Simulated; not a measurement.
**Lattice dynamics of LaP (model cell, started as CsCl type)**

Aim: the phonons of LaP (model cell, started as CsCl type) at a cell relaxed beforehand at this level. After the zone centre comes a 4×4×4 q mesh on a 12×12×12 k mesh.

Program: an electronic-structure code. Level of theory: DFT PBE, scalar-relativistic, plane waves, PAW. Results are calculated unless marked as measured.

The structure was built from a prototype and need not be the compound's stable phase.

## Step 1: Set-up

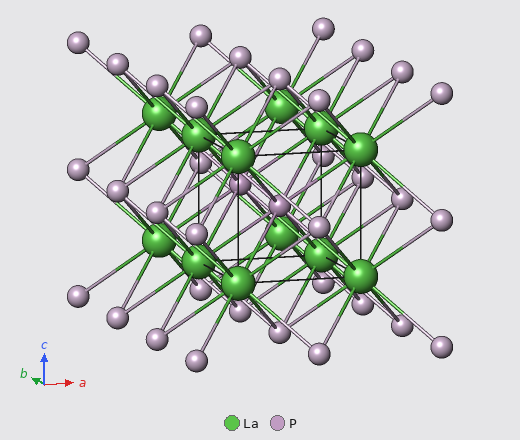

The cell as given, slightly off an axis (lanthanum green, phosphorus pink). 1×2×1 cells are drawn. Some periodic images of atoms are drawn too.

## Step 2: Zone-centre response

The cell comes from relaxations at this level that are not shown. The zone centre comes first: it holds the modes that light can see, as far as symmetry allows. No field response is asked, since the mesh shows no gap.

File input.yaml:

```yaml
crystal:
  lattice:
    - [3.6414751386, 0.0, 0.0]
    - [0.0, 3.6414751386, 0.0]
    - [0.0, 0.0, 3.6414751386]
  atoms:
    - { symbol: La, position: [0.0, 0.0, 0.0] }
    - { symbol: P, position: [0.5, 0.5, 0.5] }
kpoints:
  mp_grid: { grid: [12, 12, 12] }
hamiltonian:
  xc: pbe
scf:
  occupations: { method: methfessel_paxton, width: 0.15 }
output:
  eigenvalues: true
phonons:
  method: dfpt
```

On the command line:

```sh
> dft run input.yaml --threads 4 --pin off --max-ram 7168MiB --backend cpu --events-out ev --progress --plain --runs-dir out
```

Numbers of over 12 decimals in the logs are rounded to 6 here.

The program printed:

```text
Engine: dft, aarch64-unknown-linux-gnu
Pseudopotentials: kind: paw
Pseudopotential: La, paw, valence charge 11, recommended cutoff 420 eV (normal), La.paw
Pseudopotential: P, paw, valence charge 5, recommended cutoff 420 eV (normal), P.paw
Functional definition: PBE
  parameter kappa = 0.804
  parameter beta = 0.066725
  exchange = pbe_x(kappa = kappa, mu = beta*pi^2/3)
  correlation = pbe_c(beta = beta)
Crystal: 2 atoms, lattice volume = 48.287 Å³
Basis set: ecut = 420 eV, 949 PW (Γ), exchange–correlation on 50×50×50 points (8 copies of the dense FFT grid, shifted against one another)
Bands: 12, of which v1, the nominal top of the filled ones, is band 8 counted from 1 (7 counted from 0)
Symmetry: 48 space group operations
k-points: 196 of 1728 (irreducible under 8 space group operations, time reversal used)
Non-local potential: La, projectors of the file, l = 0: 3, l = 1: 2, l = 2: 2, l = 3: 3
Non-local potential: P, projectors of the file, l = 0: 2, l = 1: 2, l = 2: 2
PAW form: soft (Blöchl's): semilocal exchange-correlation on the pseudo side does not see the compensation charge
PAW one-centre angular grid: La, 590 points (default); XC on 64 Gauss nodes
PAW one-centre angular grid: P, 110 points (default); XC on 64 Gauss nodes
Initial density: superposition of atomic densities (neutral atoms: chi_scale 0, normalization atom), corrected by the library's trained network
Initial wavefunctions: pseudopotential atomic-orbital guess
Functional: x = pbe(κ = 0.804, μ = 0.219515), c = pbe(β = 0.066725)
SCF iter   1: F=—  HF=-7008.211275 eV  |F-HF|=—  |Δ(HF+E_count)|=         —  Δρ=6.07e-3  dr2=3.32e-2  ethr=1.77e-3  ⟨swp⟩=4.3  Hψ=11883  notcnv=0
preconditioner: auto → none  [metal: Δε(μ)=0.074 eV  Ē_g=10.875 eV  σ=0.150 eV  W_gap=0.37  n_scr=6 (ndim 8)  ℏωp=20.0 eV  f_vac=0.000  D(μ)=0.54/eV (n_scr^D=0)  sad-step TF]
SCF iter   2: F=—  HF=-7008.205957 eV  |F-HF|=—  |Δ(HF+E_count)|=   5.32e-3  S|Δr|=    0.00e0  Δρ=3.37e-3  dr2=7.66e-3  ethr=2.08e-4  ⟨swp⟩=1.7  Hψ=4218  notcnv=0
SCF iter   3: F=—  HF=-7008.205884 eV  |F-HF|=—  |Δ(HF+E_count)|=   7.31e-5  S|Δr|=    0.00e0  Δρ=1.15e-3  dr2=1.63e-3  ethr=4.79e-5  ⟨swp⟩=2.8  Hψ=3842  notcnv=0
SCF iter   4: F=—  HF=-7008.205575 eV  |F-HF|=—  |Δ(HF+E_count)|=   3.09e-4  S|Δr|=    0.00e0  Δρ=2.66e-4  dr2=3.98e-5  ethr=1.02e-5  ⟨swp⟩=2.2  Hψ=3300  notcnv=0
SCF iter   5: F=—  HF=-7008.205574 eV  |F-HF|=—  |Δ(HF+E_count)|=   1.78e-6  S|Δr|=    0.00e0  Δρ=4.98e-5  dr2=5.27e-7  ethr=2.49e-7  ⟨swp⟩=2.8  Hψ=3964  notcnv=0
SCF iter   6: F=—  HF=-7008.205574 eV  |F-HF|=—  |Δ(HF+E_count)|=   6.47e-7  S|Δr|=    0.00e0  Δρ=4.58e-6  dr2=7.92e-9  ethr=3.29e-9  ⟨swp⟩=2.8  Hψ=4019  notcnv=0
SCF iter   7: F=—  HF=-7008.205574 eV  |F-HF|=—  |Δ(HF+E_count)|=   2.09e-9  S|Δr|=    0.00e0  Δρ=7.28e-7  dr2=1.20e-10  ethr=4.95e-11  ⟨swp⟩=2.1  Hψ=3340  notcnv=0
SCF iter   8: F=-7008.205574 eV  HF=-7008.205574 eV  |F-HF|=9.09e-13  |Δ(HF+E_count)|=  1.28e-10  S|Δr|=    0.00e0  Δρ=8.52e-8  dr2=1.71e-12  ethr=1.00e-12  ⟨swp⟩=8.5  Hψ=15005  notcnv=0
SCF 1 converged in 8 iterations: F = -7008.205574 eV  dr2 = 1.71e-12
  greatest PAW one-centre occupation: 0.971 electrons in one spin orbital (limit 2), on the La atom at site 0 (counted from 0), in its partial waves of l = 0
DFPT response loops at Γ: preconditioner auto → Kerker (q_TF=auto, 2.270 Å⁻¹) (partly filled bands, converged f_vac=0.000); β = 1.00, the filter's whole step (`scf.mixing.beta` (0.50) is not read by the response loops under this deck's `scf.mixing.preconditioner`; to damp them name `kerker` or `kerker_dos`, under which they read `scf.mixing.beta`, and type it under 1.00, their step now; both keys bind the ground state too); Broyden in place of MSR1
SCF converged after 8 iterations
Stability not checked: this state was not tested for a lower state beside it, because cold or Methfessel-Paxton smearing, or corrected tetrahedra, fill the levels in a way that the test cannot read (fill_not_monotonic; see scf.lower_state_search)
Free energy (F): -7008.205574 eV
Harris-Foulkes:  -7008.205574 eV  (|F-HF|=9.09e-13)
Internal energy: -7008.206865 eV  (E = F + TS)
E sigma→0 (E₀):  -7008.205897 eV
Entropy (-TS):   0.001291 eV (0.645 meV/atom)
Fermi energy:    11.297767 eV
Step filling:    the computed levels leave a gap of 0.0000 eV = 0.0 smearing widths at the electron count; against every level under it full and every level over it empty, smearing changes F+E_penalty+E_count by +0.456 meV and its σ→0 estimate by +0.133 meV
--- Per-component energies (eV) ---
  E_band       = -9.901157
  E_kinetic    = 262.136307
  E_local      = -317.673900  (includes V_loc(G=0)·N_el)
  E_nonlocal   = 130.936197
  E_hartree    = 98.064058
  E_xc         = -201.286010
  E_vxc        = -208.983768  (∫ρ·V_xc dr)
  E_paw        = -5986.936854  (= ΣΔE_a)
  E_vpaw       = -72.444124  (= ΣTr[D̂ρ^β])
  E_aug_tail   = 0.000002  (compensation charges beyond the density's cutoff)
  E_ewald      = -993.446665
  E_smearing   = 0.001291  (= −TS)
  E_closure    = -0.000000  (closes the sum)
  Σ components = -7008.205574   (vs F -7008.205574, Δ=0.00e0)
--- Band table (eV; the first three rows and the last of 196) ---
  k-point 0: bands = [... 4 lower, 1.2355, 10.5483, 10.5483, 11.4984, 11.4984, 11.4984, 13.5787, 13.5787]
  k-point 1: bands = [... 4 lower, 1.3373, 10.3602, 10.5980, 11.4271, 11.4271, 11.5614, 13.5573, 13.5769]
  k-point 2: bands = [... 4 lower, 1.6129, 9.7189, 10.7430, 11.2296, 11.2296, 11.9783, 13.4908, 13.5725]
  k-point 195: bands = [... 4 lower, 3.2617, 7.4031, 7.4031, 7.4031, 13.6042, 13.6042, 13.6042, 13.9171]
--- Phonons (Γ-DFPT): 2 representative perturbations + reference, on 196 of 1728 k-points (Σ response iterations 6) ---
  k mesh reduced under 8 symmetry operations, with k and −k counted as one. Each operation leaves every solved perturbation unchanged. A smaller set is not used because it would not reduce the number of displacements times k-points to solve
  ASR residual: 1.242e-4 → 0.000e0 eV/Å²; symmetrization residual: 2.887e-6 eV/Å²
  ASR residual per site (eV/Å²): 1.24e-4 2.32e-5
  Γ frequencies (cm⁻¹): 0.00 0.00 0.00 88.77 88.77 88.77
  non-analytic LO–TO correction: not included (Born effective charges unavailable; polar crystals: no LO–TO splitting at Γ)
```

Wall time 8.6 s (4 threads of Arm Neoverse V2, shared host); peak memory 0.71 GiB; 31 s of CPU time.

In the SCF lines HF is the Harris–Foulkes energy and dr2 the Hartree energy of the density residual, in eV; the loop may stop once dr2 is under the threshold and the program's other checks hold. Hψ counts applications of the Hamiltonian.

This step gave:

```
volume per atom                                         : 24.14 Å³
gap on the k-mesh                                       : 0 eV
sum-rule residual before enforcement                    : 1.24e-4 eV/Å²
point group                                             : m-3m
highest optical mode at the zone centre (no LO-TO term) : 88.77 cm⁻¹
lowest optical zone-centre mode                         : 88.77 cm⁻¹
```

Patterns of degenerate modes are one choice out of their space. The modes at Γ (shares of kinetic energy by element, %):

```csv
mode,frequency (cm⁻¹),symmetry,La %,P %
1,0.0,acoustic,82,18
2,0.0,acoustic,82,18
3,0.0,acoustic,82,18
4,88.8,T1u,18,82
5,88.8,T1u,18,82
6,88.8,T1u,18,82
```

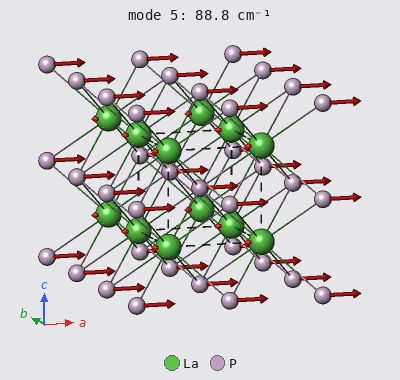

Displacement patterns of mode 5 at Γ; arrows are exaggerated. 1×2×1 cells are drawn. Some periodic images of atoms are drawn too.

Before it was imposed, the acoustic sum rule was missed by 1.2e-4 eV/Å². Small misses are needed for a sound result but don't prove that mesh and cutoff are converged. The lowest optical mode is real, 88.8 cm⁻¹.

## Step 3: Phonons on a q mesh

Stability and thermal properties need the whole zone. Linear response on a 4×4×4 q mesh gives force constants as far as a supercell of that size would.

Changes to input.yaml since step 2:

```diff
@@ -18 +18,8 @@
   method: dfpt
+  qmesh: [4, 4, 4]
+  temperatures: { t_max: 1000, t_step: 50 }
+  qpath:
+    path:
+      - [[0.0, 0.0, 0.0], [0.0, 0.5, 0.0], [0.5, 0.5, 0.0], [0.0, 0.0, 0.0], [0.5, 0.5, 0.5], [0.0, 0.5, 0.0]]
+      - [[0.5, 0.5, 0.5], [0.5, 0.5, 0.0]]
+    npoints: 10
```

The program printed:

```text
[...]
Crystal: 2 atoms, lattice volume = 48.287 Å³
Basis set: ecut = 420 eV, 949 PW (Γ), exchange–correlation on 50×50×50 points (8 copies of the dense FFT grid, shifted against one another)
Bands: 12, of which v1, the nominal top of the filled ones, is band 8 counted from 1 (7 counted from 0)
Symmetry: 48 space group operations
k-points: 84 of 1728
[...]
SCF iter   1: F=—  HF=-7008.211372 eV  |F-HF|=—  |Δ(HF+E_count)|=         —  Δρ=6.06e-3  dr2=3.32e-2  ethr=1.77e-3  ⟨swp⟩=4.3  Hψ=5097  notcnv=0
[...]
SCF iter   8: F=-7008.205574 eV  HF=-7008.205574 eV  |F-HF|=9.09e-13  |Δ(HF+E_count)|=  1.40e-10  S|Δr|=    0.00e0  Δρ=9.42e-8  dr2=2.51e-12  ethr=1.00e-12  ⟨swp⟩=8.5  Hψ=6464  notcnv=0
SCF 1 converged in 8 iterations: F = -7008.205574 eV  dr2 = 2.51e-12
[...]
iter 1 solved again at ethr=3.48e-8 eV; its pass at ethr=3.10e-3 eV (dr2=5.56e-6 eV) is discarded
SCF iter   1: F=—  HF=-7008.205574 eV  |F-HF|=—  |Δ(HF+E_count)|=         —  Δρ=1.42e-7  dr2=1.22e-11  ethr=3.48e-8  ⟨swp⟩=4.7  Hψ=9083  notcnv=0
eigensolver tolerance schedule: the retry pair's looser diagonalisation over-reported the residual by 456839.55 of it (diagonalisation noise at an unbounded share of the residual, at the tolerance the schedule requests for it); recorded, not acted on — ethr = c·dr2/N_el stays at c = 1.0e-1
[...]
SCF iter   2: F=—  HF=-7008.205574 eV  |F-HF|=—  |Δ(HF+E_count)|=   9.41e-8  S|Δr|=    0.00e0  Δρ=1.27e-7  dr2=1.61e-11  ethr=1.00e-12  ⟨swp⟩=3.5  Hψ=2473  notcnv=0
SCF iter   3: F=-7008.205574 eV  HF=-7008.205574 eV  |F-HF|=9.09e-13  |Δ(HF+E_count)|=    0.00e0  S|Δr|=    0.00e0  Δρ=5.63e-8  dr2=1.24e-12  ethr=1.00e-12  ⟨swp⟩=2.8  Hψ=3172  notcnv=0
SCF 2 converged in 3 iterations: F = -7008.205574 eV  dr2 = 1.24e-12
phonons: the bands overlap, so this run is a metal and interpolates without the dipole-dipole term. If the crystal is really an insulator or semiconductor, its LO-TO splitting is missing
NSCF: frozen V_eff on 84 k-points
WARN: eigensolver did not converge in 2 slots of this pass, the one above among them; of largest residual over every band (k=61): 1 band(s) unlocked (lowest unlocked band 11, counted from 0; max residual 4.35e-5 eV among the unlocked bands, 4.35e-5 eV over every band); of lowest unlocked band (k=43): band 11
[...]
DFPT response loops at q = (0, 0, 0) (fractional): preconditioner auto → Kerker (q_TF=auto, 2.270 Å⁻¹) (partly filled bands, converged f_vac=0.000); β = 1.00, the filter's whole step (`scf.mixing.beta` (0.50) is not read by the response loops under this deck's `scf.mixing.preconditioner`; to damp them name `kerker` or `kerker_dos`, under which they read `scf.mixing.beta`, and type it under 1.00, their step now; both keys bind the ground state too); Broyden in place of MSR1
[...]
SCF converged after 8 iterations
[...]
Free energy (F): -7008.205574 eV
[...]
Internal energy: -7008.206865 eV  (E = F + TS)
E sigma→0 (E₀):  -7008.205897 eV
Entropy (-TS):   0.001291 eV (0.645 meV/atom)
Fermi energy:    11.297767 eV
[...]
--- Band table (eV; the first three rows and the last of 84) ---
  k-point 0: bands = [... 4 lower, 1.2355, 10.5483, 10.5483, 11.4984, 11.4984, 11.4984, 13.5787, 13.5787]
  k-point 1: bands = [... 4 lower, 1.3373, 10.3602, 10.5980, 11.4271, 11.4271, 11.5614, 13.5573, 13.5769]
  k-point 2: bands = [... 4 lower, 1.6129, 9.7189, 10.7430, 11.2296, 11.2296, 11.9783, 13.4908, 13.5725]
  k-point 83: bands = [... 4 lower, 3.2617, 7.4031, 7.4031, 7.4031, 13.6042, 13.6042, 13.6042, 13.9171]
--- Phonons (Γ-DFPT): 2 representative perturbations + reference (Σ response iterations 6) ---
  ASR residual: 1.174e-4 → 0.000e0 eV/Å²; symmetrization residual: 3.999e-7 eV/Å²
  ASR residual per site (eV/Å²): 1.17e-4 3.37e-5
  Γ frequencies (cm⁻¹): 0.00 0.00 0.00 88.77 88.77 88.77
--- Phonons (arbitrary-q DFPT): 10 irreducible q on the 4×4×4 mesh ---
  q = [0.0000, 0.0000, 0.0000] (star 1, of the zone-centre solve; hermiticity 1.09e-6, symmetrization 1.26e-11): -0.00 0.00 0.00 88.77 88.77 88.77
  q = [0.0000, 0.0000, 0.2500] (star 6, 4 solved perturbations in 1848 linear systems a pass and spin channel, the states on 588 of 1728 k-point pairs; hermiticity 1.61e-7, symmetrization 1.31e-13): -47.47 -47.47 95.36 127.55 127.55 228.60
[...]
q = [0.0000, 0.2500, -0.5000] (star 12, 6 solved perturbations on 588 of 1728 k-point pairs; hermiticity 1.34e-7, symmetrization 1.21e-14): -69.87 71.61 118.32 118.48 194.30 246.49
[...]
sum rule: each row above includes the acoustic sum rule's correction from the zone centre's row sums; it moved no ω² by more than (0.54 cm⁻¹)²
  mesh force constants: q→R imaginary residual 1.64e-18; ASR residual 1.174e-4 → 0.000e0 eV/Å²; symmetrization residual 4.441e-15 eV/Å²
  interpolated dispersion: 62 rows × 6 modes
  density of states and harmonic sums: on the 20×20×20 q-mesh, interpolated from the force constants of a 4×4×4 supercell (no non-analytic term)
  largest difference from the sums on the solved wave vectors: F 4.72e-3 eV, S 1.49e-5 and C_V 5.87e-6 eV/K
  zero-point energy: 0.046519 eV/cell   skipped modes (ω ≤ 0): 239, of them read as no rigid motion or as one in doubt: 236 (8.179e-1 modes/cell left out, lowest -73.39 cm⁻¹)   left out of the sums: 1.36e-1 of the cell's modes: C_V's classical limit lies that fraction below 3 k_B per atom; for a crystal, a wire or a layer, F and S can be off by more, and a phonons.interpolated_qmesh denser along its periods is the remedy for the sampling
```

Run time: 4.2 min. Hardware: 4 threads; peak memory 1.8 GiB; 16 min of CPU time.

Numbers from this step:

* sum-rule residual before enforcement: 1.17e-4 eV/Å²
* lowest frequency on the path: -73.39 cm⁻¹
* highest frequency on the path or at a solved wavevector: 269.3 cm⁻¹
* lowest mode on the q mesh (acoustic modes at Γ apart): -73.25 cm⁻¹

Frequencies (cm⁻¹) solved at each irreducible wavevector; negative means imaginary. Frequencies by wavevector, by row:

| q in reciprocal lattice units | star | mode 1 | mode 2 | mode 3 | mode 4 | mode 5 | mode 6 |
| --- | --- | --- | --- | --- | --- | --- | --- |
| 0 0 0 | 1 | 0 | 0 | 0 | 88.8 | 88.8 | 88.8 |
| 0 0 0.25 | 6 | -47.5 | -47.5 | 95.4 | 127.5 | 127.5 | 228.6 |
| 0 0 -0.5 | 3 | -63.1 | -63.1 | 133.4 | 149.4 | 149.4 | 269.3 |
| 0 0.25 0.25 | 12 | -65 | 79.6 | 85 | 124.6 | 186.7 | 233.8 |
| 0 0.25 -0.5 | 12 | -69.9 | 71.6 | 118.3 | 118.5 | 194.3 | 246.5 |
| 0 -0.5 -0.5 | 3 | -73.2 | 73 | 107.9 | 107.9 | 218.9 | 218.9 |
| 0.25 0.25 0.25 | 8 | 75.2 | 75.5 | 75.5 | 194.3 | 194.3 | 217.9 |
| 0.25 0.25 -0.5 | 12 | 64.4 | 71 | 113.1 | 173.2 | 199.2 | 233.6 |
| 0.25 -0.5 -0.5 | 6 | 64.8 | 105 | 105 | 173 | 215.1 | 215.1 |
| -0.5 -0.5 -0.5 | 1 | 106 | 106 | 106 | 218.1 | 218.1 | 218.1 |

[end of part 1 of 2]

[Logs are printed without paths, hosts, clocks, repeated set-up lines and the standing remarks that a program may print on its own settings, such as how far it seeks lower states.]

[Hosts, paths, dates, database ids (printed as entryN), source tags and the programs' standing remarks are cut or masked in the printed files.]
